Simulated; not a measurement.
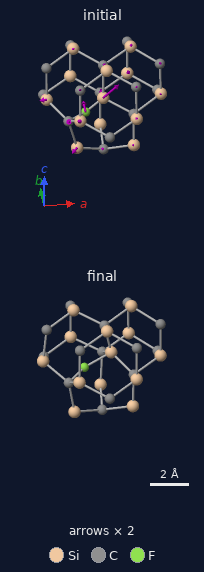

The structure of a defect cell of composition Si48C48F (cell charge +1) before (top) and after (bottom) a relaxation, at one scale. The purple arrows give the displacements, magnified 2 times.

A ball-and-stick model of the atoms within 4.2 Å of the atom that moves most (axes of the cell of the calculation (origin shifted)), seen from a free direction.

Level of theory: DFT, PBEsol, PAW, plane waves. Set-up: plane-wave cutoff 420 eV; k-point mesh 1 × 1 × 1; mesh shifted by (0.25, 0.25, 0.25); no spin polarisation; atoms relaxed in a fixed cell; force threshold 0.03 eV/Å; at most 80 steps.

Q: Describe what moved and what it gained.

A: The energy falls by 12.906 eV per cell of the calculation in 9 geometry steps. Largest force component: 39 eV/Å at the start, 0.0055 eV/Å at the end. A Si atom moves most: 0.61 Å along [3 2 1]. By element the largest moves are Si 0.61 Å, F 0.37 Å, C 0.26 Å. The cell doesn't change. Some distances before and after: Si–Si 3.042 → 3.765 Å, Si–Si 3.049 → 3.729 Å, Si–Si 3.004 → 3.670 Å, C–Si 2.493 → 2.995 Å. Among the angles between lasting bonds that change: Si–C–F 68.5° → 91.2°, C–Si–F 122.6° → 100.3°, Si–C–Si 110.6° → 92.4°.

Limits of the set-up: the cell is charged, on a uniform background, and energies carry no finite-size correction.

Run time: the PBEsol relaxation behind this (97 atoms in its input) took 97 s on 7 threads of Arm Neoverse V2. Launch command: `dft run in.yaml --threads 7 --pin off --max-ram 13300MiB --runs-dir r --events-out ev --progress --plain`. The host was shared, so the time is rough. The program was a development build.
